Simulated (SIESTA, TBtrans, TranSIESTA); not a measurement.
## Transport through 11 atomic layers of CdS(001), S-terminated, between Ag(100) leads (relaxed at zero bias, lead layers held)

Aim: how much does the transmission of 11 atomic layers of CdS(001), S-terminated, between Ag(100) leads (relaxed at zero bias, lead layers held) hang on the level of theory, and what does each level cost? The current runs along the third cell vector; the first and last atoms are layers of the leads.

Calculated with SIESTA 5.4.2, TranSIESTA 5.4.2 and TBtrans 5.4.2; PBE, numerical atomic orbitals (DZP), PseudoDojo norm-conserving files converted to PSML; other levels are named step by step, in the first sound run; inputs show where later runs differ.

## Step 1: The structure

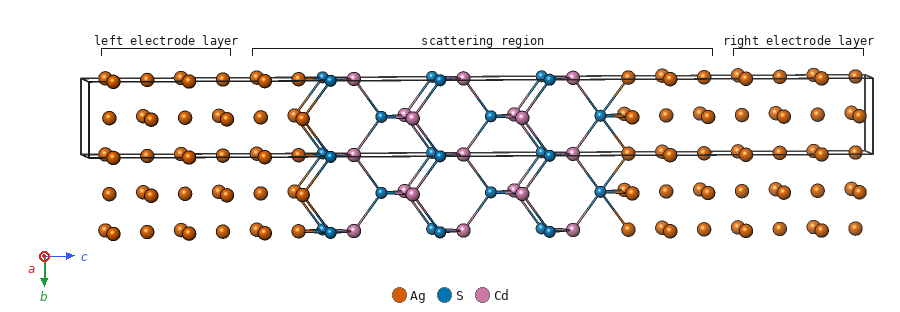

The cell as given, from the side, with the c axis across the page (silver orange, sulfur blue, cadmium pink). 1×2×1 cells are drawn. Some periodic images of atoms are drawn too.

The cell holds 37 atoms: 26 Ag, 6 S and 5 Cd. Cell: a = 4.150 Å, b = 4.150 Å, c = 42.976 Å, α = 90.0°, β = 90.0°, γ = 90.0°. Regions: left electrode layer, 8 atoms (8 Ag); scattering region, 21 atoms (10 Ag, 6 S and 5 Cd); right electrode layer, 8 atoms (8 Ag). The structure's axis is c.

## Step 2: Relaxation with the leads held

The cell was put together by a script, and a conductance hangs on how the channel binds, so the channel relaxes first, in a cell of fixed length. The input lists the atoms that are held; the electrode layers are among them, since they must match the electrode run.

The input, RELAX.fdf:

```
SystemLabel RELAX
NumberOfAtoms 37
NumberOfSpecies 3
%block ChemicalSpeciesLabel
  1 47 Ag
  2 16 S
  3 48 Cd
%endblock ChemicalSpeciesLabel
LatticeConstant 1.0 Ang
%block LatticeVectors
  4.150000 0.000000 0.000000
  0.000000 4.150000 0.000000
  0.000000 0.000000 42.976228
%endblock LatticeVectors
AtomicCoordinatesFormat Ang
%block AtomicCoordinatesAndAtomicSpecies
  0.000000 0.000000 1.037500 1
  2.075000 2.075000 1.037500 1
  2.075000 0.000000 3.112500 1
  0.000000 2.075000 3.112500 1
  0.000000 0.000000 5.187500 1
  2.075000 2.075000 5.187500 1
  2.075000 0.000000 7.262500 1
  0.000000 2.075000 7.262500 1
  0.000000 0.000000 9.337500 1
  2.075000 2.075000 9.337500 1
  2.075000 0.000000 11.412500 1
  0.000000 2.075000 11.412500 1
  0.000000 0.000000 12.945724 2
  2.075000 0.000000 14.446702 3
  2.075000 2.075000 15.947680 2
  0.000000 2.075000 17.448658 3
  0.000000 0.000000 18.949636 2
  2.075000 0.000000 20.450614 3
  2.075000 2.075000 21.951592 2
  0.000000 2.075000 23.452570 3
  0.000000 0.000000 24.953548 2
  2.075000 0.000000 26.454527 3
  2.075000 2.075000 27.955505 2
  2.075000 0.000000 29.488728 1
  0.000000 2.075000 29.488728 1
  0.000000 0.000000 31.563728 1
  2.075000 2.075000 31.563728 1
  2.075000 0.000000 33.638728 1
  0.000000 2.075000 33.638728 1
  0.000000 0.000000 35.713728 1
  2.075000 2.075000 35.713728 1
  2.075000 0.000000 37.788728 1
  0.000000 2.075000 37.788728 1
  0.000000 0.000000 39.863728 1
  2.075000 2.075000 39.863728 1
  2.075000 0.000000 41.938728 1
  0.000000 2.075000 41.938728 1
%endblock AtomicCoordinatesAndAtomicSpecies
XC.Functional GGA
XC.Authors PBE
PAO.BasisSize DZP
PAO.EnergyShift 0.01 Ry
PAO.SplitNorm 0.15
Mesh.Cutoff 250 Ry
ElectronicTemperature 800 K
Spin non-polarized
MaxSCFIterations 70
SCF.MustConverge true
SCF.DM.Tolerance 0.001
SCF.H.Tolerance 0.01 eV
SCF.Mixer.Method Pulay
SCF.Mixer.Weight 0.05
SCF.Mixer.History 10
WriteMullikenPop 1
%block kgrid.MonkhorstPack
  4 0 0 0.0
  0 4 0 0.0
  0 0 1 0.0
%endblock kgrid.MonkhorstPack
Diag.ParallelOverK true
MD.TypeOfRun Broyden
MD.Steps 16
MD.MaxForceTol 0.08 eV/Ang
MD.MaxDispl 0.15 Ang
Geometry.Must.Converge false
WriteForces true
WriteMDXmol true
%block Geometry.Constraints
  atom [1 -- 8]
  atom [30 -- 37]
%endblock Geometry.Constraints
```

Launch:

```console
> OMP_NUM_THREADS=1 mpirun -n 4 siesta RELAX.fdf > relax.out
```

The program printed:

```text
[set-up: chosen lines alone; mixer, timer, moment and ruler lines and repeats of a warning are left out throughout]
                           *  WELCOME TO SIESTA  *
reinit: Reading from file RELAX.fdf
reinit: System Label: RELAX
Semicore shell(s) with  8 electrons included in the valence for Ag
Semicore shell(s) with  8 electrons included in the valence for Cd
%block PAO.Basis                 # Define Basis set
# WARNING: This information might be incomplete!
Ag                    5                    # Species label, number of l-shells
 n=4   0   1                         # n, l, Nzeta
   2.481
   1.000
 n=5   0   2                         # n, l, Nzeta
   6.899      5.057
   1.000      1.000
 n=4   1   1                         # n, l, Nzeta
   2.799
   1.000
 n=5   1   1                         # n, l, Nzeta
   6.899
   1.000
 n=4   2   2                         # n, l, Nzeta
   4.369      2.859
   1.000      1.000
S                     2                    # Species label, number of l-shells
 n=3   0   2                         # n, l, Nzeta
   4.449      3.085
   1.000      1.000
 n=3   1   2 P   1                   # n, l, Nzeta, Polarization, NzetaPol
   5.501      3.851
   1.000      1.000
Cd                    5                    # Species label, number of l-shells
 n=4   0   1                         # n, l, Nzeta
   2.393
   1.000
 n=5   0   2                         # n, l, Nzeta
   6.588      4.810
   1.000      1.000
 n=4   1   1                         # n, l, Nzeta
   2.689
   1.000
 n=5   1   1                         # n, l, Nzeta
   6.588
   1.000
 n=4   2   2                         # n, l, Nzeta
   3.960      2.575
   1.000      1.000
%endblock PAO.Basis
siesta: System type = bulk
initatomlists: Number of atoms, orbitals, and projectors:     37   667   666
redata: Spin configuration                          = none
redata: Mesh Cutoff                                 =   250.0000 Ry
redata: Max. number of SCF Iter                     =       70
Total number of electrons:   630.000000
siesta: k-grid: Number of k-points = 11
  [ 1 -- 8 ]
  [ 30 -- 37 ]
                        Begin Broyden opt. move =      0
Attempting to read DM from file... Failed...
InitMesh: MESH = 40 x 40 x 432 = 691200
InitMesh: Mesh cutoff (required, used) =   250.000   256.759 Ry
[...]
iscf     Eharris(eV)        E_KS(eV)     FreeEng(eV)     dDmax    Ef(eV) dHmax(eV)
   scf:    1  -134461.313897  -135027.645525  -135027.827694  1.550815 -0.532974 81.852449
   scf:    2  -128566.654832  -133261.241469  -133261.534981  0.667922 -1.456288309.717294
   scf:    3  -134784.811477  -135184.758441  -135184.907243  0.489542 -1.176271 47.679545
   scf:    4  -135257.526733  -135227.674789  -135227.803123  0.140395 -1.405087 18.315108
   scf:    5  -135313.518216  -135275.682816  -135275.796767  0.352974 -1.921646  7.213481
   scf:    6  -135305.264079  -135296.550332  -135296.666239  0.357507 -2.383881  7.827656
   scf:    7  -135297.958803  -135298.045726  -135298.155997  0.071025 -2.383666  2.405144
   scf:    8  -135297.896932  -135298.033443  -135298.142535  0.011738 -2.372851  1.687634
   scf:    9  -135298.373009  -135298.216987  -135298.325407  0.016054 -2.358958  1.737526
   scf:   10  -135298.157206  -135298.348637  -135298.461607  0.049893 -2.390802  1.512120
   scf:   11  -135298.399982  -135298.408445  -135298.519650  0.009708 -2.421341  0.387550
   scf:   12  -135298.361601  -135298.396373  -135298.507652  0.016799 -2.416546  0.443227
[... 82 or more further cycles, with the geometry moves between them ...]
   scf:    2   120862.188786   -49992.055267   -49992.644961  6.779385  0.830962**********
   scf:    3  -135219.507355  -135297.897630  -135298.015563  6.777431 -2.599509  6.603559
   scf:    4  -135298.008823  -135297.962136  -135298.079944  0.001716 -2.596038  6.434214
   scf:    5  -135298.279740  -135298.128883  -135298.246280  0.001441 -2.589140  5.645203
   scf:    6  -135298.374643  -135298.255920  -135298.373022  0.001771 -2.578745  4.964544
   scf:    7  -135298.819717  -135298.619598  -135298.735824  0.009979 -2.523808  1.866550
   scf:    8  -135298.686561  -135298.658639  -135298.774629  0.002254 -2.511476  1.025428
mix: Pulay -- inversion failed, > SVD [rank/size] 3 / 7
   scf:    9  -135298.665573  -135298.662209  -135298.778179  0.000361 -2.509458  0.905963
   scf:   10  -135298.667738  -135298.665056  -135298.781006  0.000319 -2.507663  0.801007
   scf:   11  -135298.669380  -135298.667281  -135298.783214  0.000283 -2.506071  0.709016
   scf:   12  -135298.674187  -135298.675424  -135298.791198  0.002492 -2.492004  0.075104
   scf:   13  -135298.675501  -135298.675506  -135298.791293  0.000267 -2.493382  0.008914
SCF Convergence by DM+H criterion
max |DM_out - DM_in|         :     0.0002667250
max |H_out - H_in|      (eV) :     0.0089142677
SCF cycle converged after 13 iterations
[...]
siesta: E_KS(eV) =          -135298.6755
[...]
Max    0.059449    constrained
[...]
outcoor: Relaxed atomic coordinates (Ang):
[...]
siesta: Final energy (eV):
siesta:  Band Struct. =  -19812.650298
siesta:       Kinetic =   46507.783851
siesta:       Hartree =  215354.597515
siesta:         Edftu =       0.000000
siesta:       Eso     =       0.000000
siesta:    Ext. field =       0.000000
siesta:         Exch. =  -19078.375159
siesta:         Corr. =   -1119.715608
siesta:     Bulk bias =       0.000000
siesta:   Exch.-corr. =  -20198.090768
siesta:  Ion-electron = -479949.599985
siesta:       Ion-ion =  102986.633880
siesta:       Ekinion =       0.000000
siesta: D3 dispersion =       0.000000
siesta:         Total = -135298.675506
siesta:         Fermi =      -2.493382
[...]
WARNING: BASIS_ENTHALPY and BASIS_HARRIS_ENTHALPY files are deprecated. They will be removed in future releases.
[...]
Job completed
Job completed
```

It took 9 min on 4 MPI ranks of Arm Neoverse V1, shared host; peak memory 1.3 GiB.

Relaxation path:

| step | energy less that of the first step (eV) |
| --- | --- |
| 1 | 0.0000 |
| 2 | -0.0551 |
| 3 | -0.1906 |
| 4 | -0.2067 |
| 5 | -0.2226 |
| 6 | -0.2380 |
| 7 | -0.2474 |

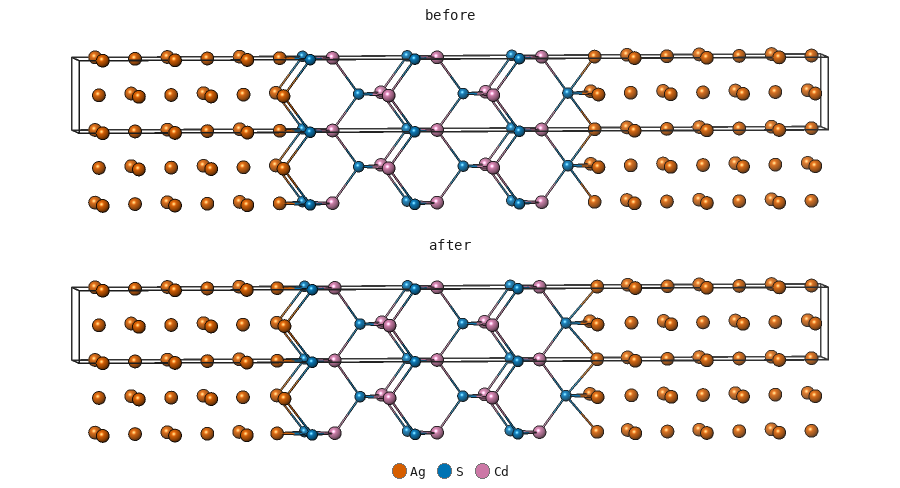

Before and after, at one scale.

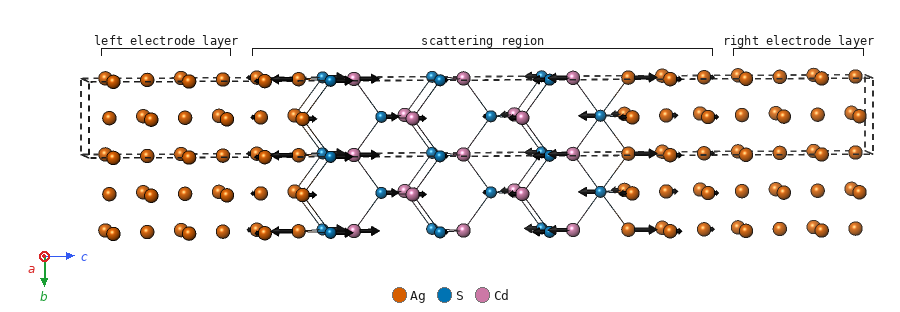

Displacements in the relaxation, exaggerated; the longest in the cell stands for 0.15 Å. 1×2×1 cells are drawn. Some periodic images of atoms are drawn too.

The atoms that moved most (Å):

| atom | dx | dy | dz | length |
| --- | --- | --- | --- | --- |
| Ag24 | 0.000 | 0.000 | 0.150 | 0.150 |
| Ag11 | 0.000 | 0.000 | -0.145 | 0.145 |
| Cd14 | 0.000 | 0.000 | 0.130 | 0.130 |
| Cd22 | 0.000 | 0.000 | -0.129 | 0.129 |
| S13 | 0.000 | 0.000 | 0.117 | 0.117 |
| S23 | 0.000 | 0.000 | -0.114 | 0.114 |
| S15 | 0.000 | 0.000 | 0.084 | 0.084 |
| S21 | 0.000 | 0.000 | -0.083 | 0.083 |

Final coordinates:

```xyz
37
Lattice="4.1500 0.0000 0.0000 0.0000 4.1500 0.0000 0.0000 0.0000 42.9762" Properties=species:S:1:pos:R:3 pbc="T T T"
Ag    0.0000    0.0000    1.0375
Ag    2.0750    2.0750    1.0375
Ag    2.0750    0.0000    3.1125
Ag    0.0000    2.0750    3.1125
Ag    0.0000    0.0000    5.1875
Ag    2.0750    2.0750    5.1875
Ag    2.0750    0.0000    7.2625
Ag    0.0000    2.0750    7.2625
Ag    0.0000    0.0000    9.3085
Ag    2.0750    2.0750    9.3070
Ag    2.0750    0.0000   11.2671
Ag    0.0000    2.0750   11.4688
S     0.0000    0.0000   13.0624
Cd    2.0750    0.0000   14.5771
S     2.0750    2.0750   16.0321
Cd    0.0000    2.0750   17.5021
S     0.0000    0.0000   18.9710
Cd    2.0750    0.0000   20.4501
S     2.0750    2.0750   21.9287
Cd    0.0000    2.0750   23.3985
S     0.0000    0.0000   24.8701
Cd    2.0750    0.0000   26.3260
S     2.0750    2.0750   27.8418
Ag    2.0750    0.0000   29.6392
Ag    0.0000    2.0750   29.4383
Ag    0.0000    0.0000   31.6051
Ag    2.0750    2.0750   31.6041
Ag    2.0750    0.0000   33.6710
Ag    0.0000    2.0750   33.6726
Ag    0.0000    0.0000   35.7137
Ag    2.0750    2.0750   35.7137
Ag    2.0750    0.0000   37.7887
Ag    0.0000    2.0750   37.7887
Ag    0.0000    0.0000   39.8637
Ag    2.0750    2.0750   39.8637
Ag    2.0750    0.0000   41.9387
Ag    0.0000    2.0750   41.9387
```

Numbers from this step:

| Item | Value |
| --- | --- |
| free energy | -135298.7913 eV |
| Fermi energy | -2.493 eV |
| orbitals | 667 |
| largest force component on a free atom | 0.05945 eV/Å |
| geometry steps | 8 |

The path lists 7 of the run's 8 geometries; the energy of the last one is missing from the table. From the first geometry to the last the energy changes by -0.256 eV.

## Step 3: Bulk run of the lead

This step: PBE, numerical atomic orbitals (DZP), PseudoDojo norm-conserving files converted to PSML; periodic bulk run (SIESTA 5.4.2).

System of this step: principal layer of the lead. Symmetry: Fm-3m, No. 225, cubic system. The conventional cell has a = 4.150 Å, b = 4.150 Å, c = 4.150 Å, α = 90.00°, β = 90.00°, γ = 90.00°. Nearest to Ag lie 12 Ag at 2.93 Å.

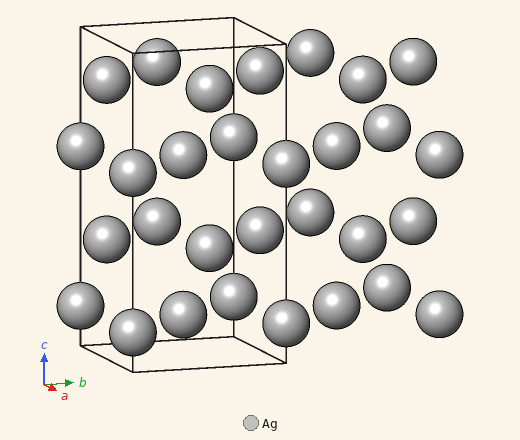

The cell of this step (silver light grey). 1×2×1 cells are drawn. Some periodic images of atoms are drawn too.

First the electrode alone: a periodic run of one principal layer, saved for the self-energies. Its Fermi level is the reference for all that follows.

The input, ELEC.fdf:

```
SystemLabel ELEC
NumberOfAtoms 8
NumberOfSpecies 3
%block ChemicalSpeciesLabel
  1 47 Ag
  2 16 S
  3 48 Cd
%endblock ChemicalSpeciesLabel
LatticeConstant 1.0 Ang
%block LatticeVectors
  4.150000 0.000000 0.000000
  0.000000 4.150000 0.000000
  0.000000 0.000000 8.300000
%endblock LatticeVectors
AtomicCoordinatesFormat Ang
%block AtomicCoordinatesAndAtomicSpecies
  0.000000 0.000000 1.037500 1
  2.075000 2.075000 1.037500 1
  2.075000 0.000000 3.112500 1
  0.000000 2.075000 3.112500 1
  0.000000 0.000000 5.187500 1
  2.075000 2.075000 5.187500 1
  2.075000 0.000000 7.262500 1
  0.000000 2.075000 7.262500 1
%endblock AtomicCoordinatesAndAtomicSpecies
XC.Functional GGA
XC.Authors PBE
PAO.BasisSize DZP
PAO.EnergyShift 0.01 Ry
PAO.SplitNorm 0.15
Mesh.Cutoff 300 Ry
ElectronicTemperature 300 K
Spin non-polarized
MaxSCFIterations 200
SCF.MustConverge true
SCF.DM.Tolerance 0.0001
SCF.H.Tolerance 0.001 eV
SCF.Mixer.Method Pulay
SCF.Mixer.Weight 0.05
SCF.Mixer.History 10
WriteMullikenPop 1
%block kgrid.MonkhorstPack
  6 0 0 0.0
  0 6 0 0.0
  0 0 12 0.0
%endblock kgrid.MonkhorstPack
Diag.ParallelOverK true
TS.HS.Save true
TS.DE.Save true
```

Launch:

```console
> OMP_NUM_THREADS=1 mpirun -n 4 siesta ELEC.fdf > dzp.lead.out
```

The program printed:

```text
[set-up: chosen lines alone; mixer, timer, moment and ruler lines and repeats of a warning are left out throughout]
                           *  WELCOME TO SIESTA  *
reinit: Reading from file ELEC.fdf
reinit: System Label: ELEC
Semicore shell(s) with  8 electrons included in the valence for Ag
Semicore shell(s) with  8 electrons included in the valence for Cd
%block PAO.Basis                 # Define Basis set
# WARNING: This information might be incomplete!
Ag                    5                    # Species label, number of l-shells
 n=4   0   1                         # n, l, Nzeta
   2.481
   1.000
 n=5   0   2                         # n, l, Nzeta
   6.899      5.057
   1.000      1.000
 n=4   1   1                         # n, l, Nzeta
   2.799
   1.000
 n=5   1   1                         # n, l, Nzeta
   6.899
   1.000
 n=4   2   2                         # n, l, Nzeta
   4.369      2.859
   1.000      1.000
S                     2                    # Species label, number of l-shells
 n=3   0   2                         # n, l, Nzeta
   4.449      3.085
   1.000      1.000
 n=3   1   2 P   1                   # n, l, Nzeta, Polarization, NzetaPol
   5.501      3.851
   1.000      1.000
Cd                    5                    # Species label, number of l-shells
 n=4   0   1                         # n, l, Nzeta
   2.393
   1.000
 n=5   0   2                         # n, l, Nzeta
   6.588      4.810
   1.000      1.000
 n=4   1   1                         # n, l, Nzeta
   2.689
   1.000
 n=5   1   1                         # n, l, Nzeta
   6.588
   1.000
 n=4   2   2                         # n, l, Nzeta
   3.960      2.575
   1.000      1.000
%endblock PAO.Basis
siesta: System type = bulk
initatomlists: Number of atoms, orbitals, and projectors:      8   152   144
redata: Spin configuration                          = none
redata: Mesh Cutoff                                 =   300.0000 Ry
redata: Max. number of SCF Iter                     =      200
Total number of electrons:   152.000000
siesta: k-grid: Number of k-points = 240
Attempting to read DM from file... Failed...
InitMesh: MESH = 48 x 48 x 90 = 207360
InitMesh: Mesh cutoff (required, used) =   300.000   324.961 Ry
[...]
iscf     Eharris(eV)        E_KS(eV)     FreeEng(eV)     dDmax    Ef(eV) dHmax(eV)
   scf:    1   -33626.765966   -33702.367965   -33702.377704  1.337438 -0.231572 13.179161
   scf:    2   -33720.193649   -33711.501987   -33711.512047  0.179377 -0.526206 11.363731
   scf:    3   -33748.043763   -33737.054961   -33737.061455  0.850529 -1.933627  0.555335
   scf:    4   -33736.408120   -33736.864621   -33736.870431  0.087527 -2.103785  1.002022
   scf:    5   -33737.217442   -33737.090571   -33737.097038  0.108393 -2.141066  0.178286
   scf:    6   -33737.091818   -33737.094392   -33737.100808  0.011917 -2.100508  0.074583
   scf:    7   -33737.095800   -33737.095522   -33737.101974  0.007305 -2.106330  0.007786
mix: Pulay -- inversion failed, > SVD [rank/size] 3 / 6
   scf:    8   -33737.095524   -33737.095523   -33737.101975  0.000057 -2.106058  0.007202
   scf:    9   -33737.095532   -33737.095528   -33737.101979  0.000145 -2.106015  0.005878
   scf:   10   -33737.095534   -33737.095531   -33737.101982  0.000119 -2.105980  0.004802
   scf:   11   -33737.095535   -33737.095533   -33737.101983  0.000097 -2.105953  0.003923
   scf:   12   -33737.095536   -33737.095535   -33737.101985  0.000100 -2.105977  0.003268
   scf:   13   -33737.095541   -33737.095539   -33737.101987  0.000335 -2.105829  0.000022
   scf:   14   -33737.095539   -33737.095539   -33737.101987  0.000000 -2.105829  0.000021
SCF Convergence by DM+H criterion
max |DM_out - DM_in|         :     0.0000002941
max |H_out - H_in|      (eV) :     0.0000211428
SCF cycle converged after 14 iterations
[...]
siesta: E_KS(eV) =           -33737.0955
[...]
Max    0.000479    constrained
[...]
siesta: Final energy (eV):
siesta:  Band Struct. =   -4818.943454
siesta:       Kinetic =   11528.622797
siesta:       Hartree =    7948.866836
siesta:         Edftu =       0.000000
siesta:       Eso     =       0.000000
siesta:    Ext. field =       0.000000
siesta:         Exch. =   -4763.548441
siesta:         Corr. =    -275.729129
siesta:     Bulk bias =       0.000000
siesta:   Exch.-corr. =   -5039.277570
siesta:  Ion-electron =  -28027.602796
siesta:       Ion-ion =  -20147.704805
siesta:       Ekinion =       0.000000
siesta: D3 dispersion =       0.000000
siesta:         Total =  -33737.095539
siesta:         Fermi =      -2.105829
[...]
WARNING: BASIS_ENTHALPY and BASIS_HARRIS_ENTHALPY files are deprecated. They will be removed in future releases.
[...]
Mulliken Atomic Populations:
Atom #   charge [q] valence [e]  Species
     1    -0.000000   19.000000  Ag
     2     0.000000   19.000000  Ag
     3    -0.000000   19.000000  Ag
     4     0.000000   19.000000  Ag
     5    -0.000000   19.000000  Ag
     6     0.000000   19.000000  Ag
     7    -0.000000   19.000000  Ag
     8     0.000000   19.000000  Ag
--------------------
 Total     0.000000
[...]
Job completed
Job completed
```

Elapsed: 26 s, on 4 MPI ranks; peak memory 0.82 GiB.

This step gave:

```
free energy                                    : -33737.1020 eV
Fermi energy                                   : -2.106 eV
orbitals                                       : 152
largest coupling past the next principal layer : 0 eV
```

SIESTA lists orbital radii in bohr. The longest on the lead's atoms, 6.90 bohr, is 3.65 Å, so two such orbitals overlap up to 7.30 Å; the nearest atoms of layers two apart are 10.58 Å apart. The projectors of the pseudopotentials let the Hamiltonian reach a little farther than the overlap.

A principal layer may touch only the next one. The stored Hamiltonian has no element past the next layer.

(Part 1 of 4 ends here.)

[Logs are printed without paths, hosts, clocks, repeated set-up lines and the standing remarks that a program may print on its own settings, such as how far it seeks lower states.]

[Hosts, paths, dates, database ids (printed as entryN), source tags and the programs' standing remarks are cut or masked in the printed files.]

[The hand estimate by Mott's formula is printed only where it lies within 25 % of the full integral.]
